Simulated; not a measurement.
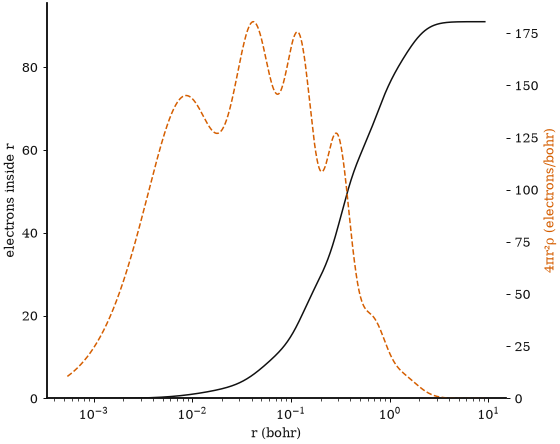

Np²⁺ (Z = 93, 91 electrons) in the configuration [Rn] 5f4 6d1 (5f5/2: 4, 6d3/2: 1). All numbers are computed, not measured: Dirac Kohn-Sham, PBE, spin-unpolarised, spherical densities, finite nucleus (the in-house radial solver).

The plot shows the number of electrons inside radius r (solid) and the radial density 4πr²ρ (dashed).

Q: What does the plot show?

Answer: The count levels off at 91 electrons. Half of them lie within 0.333 bohr, 90 % within 1.36 bohr and 99 % within 2.79 bohr. The radial density has minima at 0.0178, 0.0729 and 0.205 bohr, where the count stands at 2.1, 10.9 and 30.1; these part the shells that the density resolves.

The run behind this took 0.19 s (wall time) on one thread (processor not recorded).
